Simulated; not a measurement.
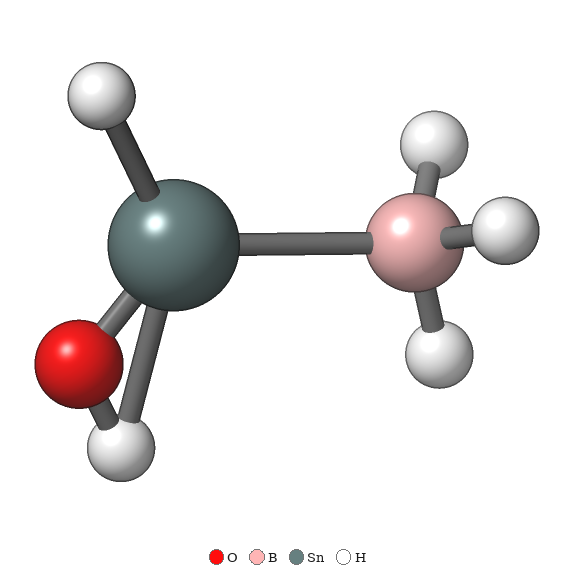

Starting geometry of the run.

Input file:

```yaml
crystal:
  periodic: [false, false, false]
  atoms:
    - {symbol: O, position_ang: [-1.713120, 0.358661, -1.142208]}
    - {symbol: B, position_ang: [0.781636, -0.234406, 0.771913]}
    - {symbol: Sn, position_ang: [-0.368222, 0.320114, -1.106075]}
    - {symbol: H, position_ang: [-2.148192, 0.134350, -0.315038]}
    - {symbol: H, position_ang: [0.420965, 0.713657, -2.559453]}
    - {symbol: H, position_ang: [0.052828, -0.462719, 1.631687]}
    - {symbol: H, position_ang: [1.437713, -1.167929, 0.628387]}
    - {symbol: H, position_ang: [1.474018, 0.610422, 1.131595]}
basis:
  gaussian: {orbitals: def2-SVP}
hamiltonian: {xc: pbe, dispersion: d4}
relax: {f_tol: 0.03, max_steps: 250}
```

Command:

```sh
dft run in.yaml --threads 2 --pin off --events-out ev --progress --plain --max-ram 4352MiB
```

Output (its end):

```
878 factors; their error is unknown
mean field -8629.67768577 eV, -317.1348055463 hartree, gradient 2.3e-5 eV, S^2 0.000000; 1 other end points of the search recorded, 0 dependent functions left out
the calculation of the forces begins
reference -8629.67772462 eV, -317.1348069742 hartree; 20, 20 occupied and 59, 59 virtual orbitals, 878 factors
Total energy: -8629.80547320 eV, -317.1395016480 hartree
Atom 0 at    -2.028600     0.397949    -1.282339 Å, force    -0.006330     0.001512    -0.004342 eV/Å
Atom 1 at     0.945514    -0.286245     0.955304 Å, force     0.002949     0.000576     0.000022 eV/Å
Atom 2 at    -0.042497     0.284403    -0.975094 Å, force    -0.002763    -0.003727     0.012273 eV/Å
Atom 3 at    -2.521290     0.180113    -0.465696 Å, force     0.003329    -0.000855     0.000701 eV/Å
Atom 4 at     0.351838     0.734393    -2.628123 Å, force     0.002783     0.002856    -0.008100 eV/Å
Atom 5 at     0.012607    -0.481641     1.721020 Å, force    -0.000992     0.000282    -0.000928 eV/Å
Atom 6 at     1.580498    -1.268182     0.571101 Å, force    -0.000056    -0.001188     0.000547 eV/Å
Atom 7 at     1.639556     0.711360     1.144635 Å, force     0.001080     0.000544    -0.000173 eV/Å
Dipole moment:    -0.162789     0.073926    -0.232104 e Å
```

Timing: the run behind this (8 atoms in its input) took 18 s of wall time on 2 threads of Arm Neoverse V2. The host was shared, so the time is rough. The program was a development build.
